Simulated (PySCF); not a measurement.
# C4H12BPSi: electronic excitations

Aim: predict the electronic excitations of C4H12BPSi (`[BH3-][P@H+]1CCC=C1[SiH3]`).

Programs: PySCF 2.14.0, with density-fitted response routines of our own. Each step states its level of theory. These are calculated values for one molecule in the gas phase, unless marked as measured. Atoms count from 0, in the outputs and in this text.

## Step 1: The starting structure

19 atoms, charge 0, multiplicity 1; geometry from: GFN2-xTB.

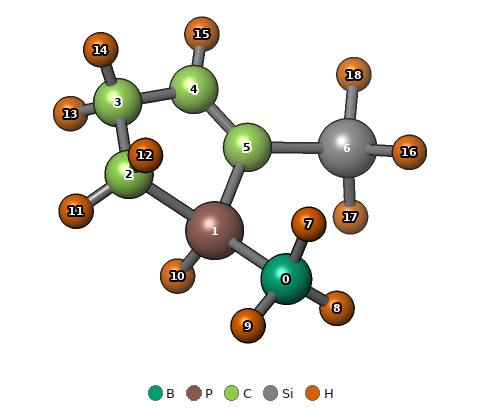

The starting geometry (boron teal, phosphorus brown, carbon green, silicon grey, hydrogen orange), atoms numbered.

## Step 2: Ultraviolet spectrum: wB97X-D/def2-SVPD

Job settings and geometry (Å):

```
{"job": {"kind": "uv", "xc": "wB97X-D", "basis": "def2-SVPD", "nstates": 8, "ntriplets": 3}, "charge": 0, "multiplicity": 1}
B     -0.152068     2.422817    -0.666776
P     -0.506982     0.815126     0.301070
C     -1.842738    -0.314046    -0.293668
C     -1.351316    -1.747952    -0.063074
C      0.139635    -1.701361     0.082582
C      0.719862    -0.522593     0.303493
Si     2.552622    -0.158274     0.528945
H      0.104792     2.024648    -1.764266
H      0.772385     2.934858    -0.116061
H     -1.156197     3.061997    -0.616248
H     -0.798925     0.862999     1.673900
H     -2.796737    -0.105276     0.192114
H     -1.960875    -0.112795    -1.362605
H     -1.777716    -2.160887     0.856999
H     -1.645822    -2.410126    -0.879853
H      0.691802    -2.629068     0.033336
H      3.020640     0.675124    -0.574507
H      2.725446     0.520497     1.816499
H      3.252386    -1.446436     0.540656
```

Level: TDDFT wB97X-D/def2-SVPD, vertical, gas phase, core orbitals frozen in the response.

Started as:

```
$ OMP_NUM_THREADS=1 python probes_run.py task.json out
```

One launch serves the whole session: the jobs run in the order shown.

Log:

```text
coarse grid: 16120 points
cycle   1  E = -814.7735666963  dE =  9.070e-01  |g| = 3.395e-01  |ddm| = 6.346e+00
cycle   2  E = -814.8076989101  dE = -3.413e-02  |g| = 1.786e-01  |ddm| = 1.429e+00
cycle   3  E = -814.8175725415  dE = -9.874e-03  |g| = 3.996e-02  |ddm| = 5.471e-01
cycle   4  E = -814.8179810160  dE = -4.085e-04  |g| = 2.185e-02  |ddm| = 1.439e-01
cycle   5  E = -814.8181121074  dE = -1.311e-04  |g| = 4.184e-03  |ddm| = 6.529e-02
cycle   6  E = -814.8181180062  dE = -5.899e-06  |g| = 1.279e-03  |ddm| = 1.572e-02
final grid: 144360 points
cycle   7  E = -814.9285278292  dE = -1.041e-04  |g| = 4.029e-03  |ddm| = 1.955e-01
cycle   8  E = -814.9285311879  dE = -3.359e-06  |g| = 2.922e-03  |ddm| = 2.386e-02
cycle   9  E = -814.9285335593  dE = -2.371e-06  |g| = 5.154e-04  |ddm| = 7.795e-03
cycle  10  E = -814.9285336626  dE = -1.033e-07  |g| = 2.158e-04  |ddm| = 2.197e-03
cycle  11  E = -814.9285336773  dE = -1.470e-08  |g| = 6.646e-05  |ddm| = 7.870e-04
cycle  12  E = -814.9285336789  dE = -1.612e-09  |g| = 2.996e-05  |ddm| = 2.476e-04
cycle  13  E = -814.9285336792  dE = -3.290e-10  |g| = 5.332e-06  |ddm| = 1.114e-04
converged SCF energy = -814.9285336792

Static polarisability (au): isotropic 113.435, principal 90.416 118.361 131.528

Singlet excitations
state   eV       nm        f      main configurations
  1   6.3247    196.0   0.10526   H->L 0.64, H-4->L 0.15, H-1->L 0.10
  2   6.5826    188.4   0.11967   H->L 0.31, H-1->L 0.28, H-4->L 0.20
  3   7.0053    177.0   0.00531   H-2->L 0.38, H-3->L 0.28, H-1->L 0.26
  4   7.2991    169.9   0.00400   H->L+1 0.62, H-3->L 0.13, H-2->L 0.09
  5   7.3373    169.0   0.05179   H-2->L 0.39, H-3->L 0.32, H->L+1 0.20
  6   7.5358    164.5   0.00711   H->L+2 0.50, H->L+3 0.24, H->L+6 0.10
  7   7.5689    163.8   0.00963   H-4->L 0.46, H-1->L 0.23, H-5->L 0.09
  8   8.0294    154.4   0.03018   H->L+5 0.27, H->L+4 0.18, H->L+2 0.09

Triplet excitations (Tamm-Dancoff, eV): 4.2251 6.0696 6.7880
```

Wall time 73 s (1 thread of Arm Neoverse V1, shared host); peak memory 1.1 GiB.

Frontier orbitals and where they lie:

| orbital | eV | atoms |
| --- | --- | --- |
| HOMO−3 | -10.62 | P1 22 %, B0 21 %, C5 13 % |
| HOMO−2 | -10.17 | B0 39 %, H7 20 %, H8 17 % |
| HOMO−1 | -10.10 | B0 36 %, H9 20 %, H8 14 % |
| HOMO | -9.68 | C5 25 %, C4 22 %, P1 11 % |
| LUMO | 0.79 | C4 34 %, C5 28 %, P1 7 % |
| LUMO+1 | 1.81 | Si6 19 %, C4 12 %, C3 9 % |
| LUMO+2 | 2.22 | Si6 23 %, P1 11 %, C2 8 % |

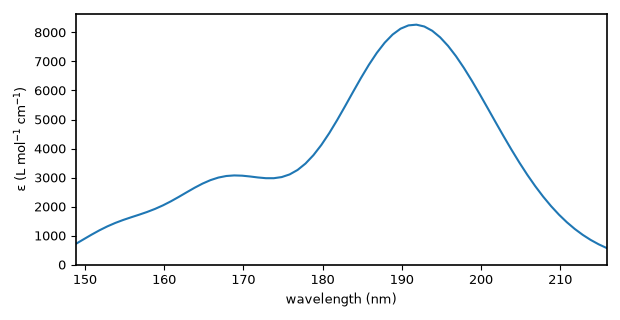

Absorption spectrum: each of the 8 states is a Gaussian band of 0.4 eV half-width at 1/e. Beyond the last state computed it falls off for lack of states.

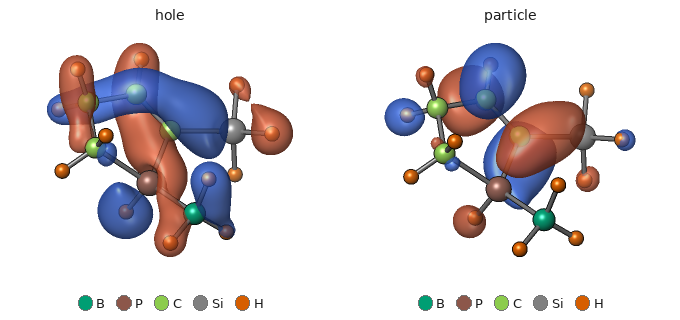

Leading natural transition orbitals of singlet state 2: the electron leaves the hole (left) for the particle orbital (right).

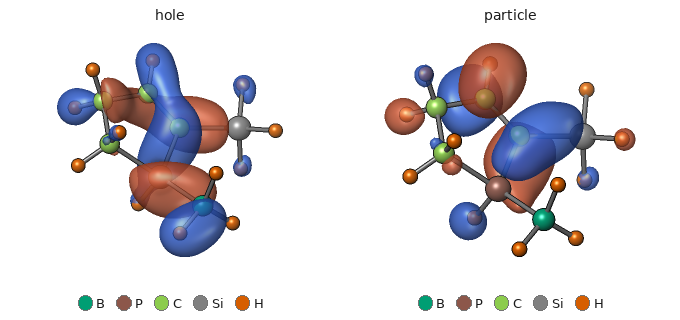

Leading natural transition orbitals of singlet state 1: the electron leaves the hole (left) for the particle orbital (right).

Ground-state properties from the same run:

| property | computed |
| --- | --- |
| dipole moment (D) | 5.33 |
| polarisability (Å³) | 16.81 |
| HOMO–LUMO gap (eV) | 10.47 |
| −ε(HOMO) (eV) | 9.68 |

Orbitals, density, ELF and potential are computed afterwards from the orbital file.

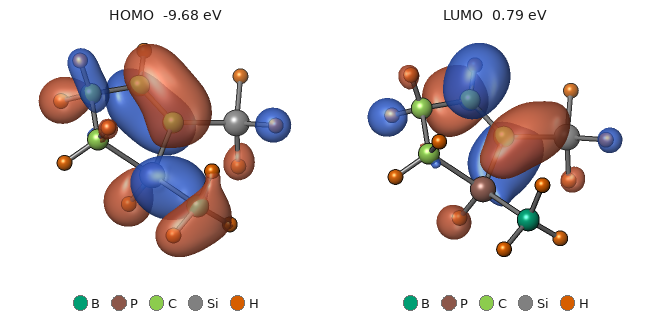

wB97X-D/def2-SVPD orbitals near the gap, drawn at the value that encloses 70 % of each; the two colours are the two signs.

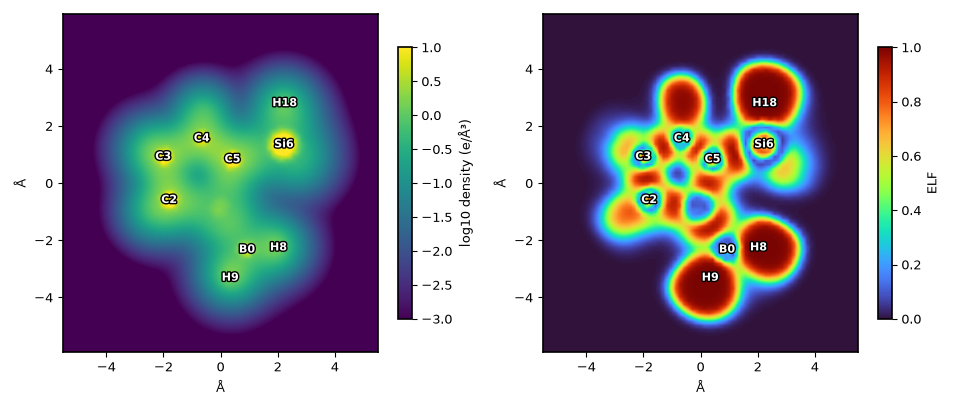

Density (left) and ELF (right) in a plane through or near 9 of the atoms.

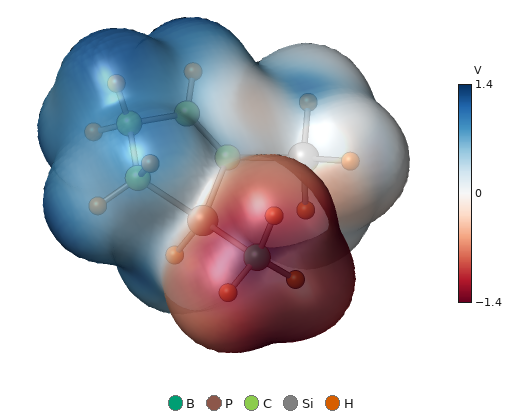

The potential that a unit positive charge feels on the 0.002 e/bohr³ surface, from -1.40 to 1.23 V.

## Step 3: Summary of results

| quantity | value |
| --- | --- |
| lowest singlet (wB97X-D/def2-SVPD) | 6.32 eV (196 nm), f = 0.105 |
| brightest single state of those computed | state 2, 6.58 eV, f = 0.120 |
| lowest triplet | 4.23 eV |
| surface potential, least and greatest | -1.40 V and 1.23 V |

**Reading.** The first singlet state (HOMO→LUMO 0.64, HOMO−4→LUMO 0.15) lies at 6.32 eV and is bright; of the 8 states computed, the strongest absorption comes from state 2 at 6.58 eV. The lowest triplet lies 2.10 eV below the lowest singlet (triplets in Tamm-Dancoff, singlets in full TDDFT).
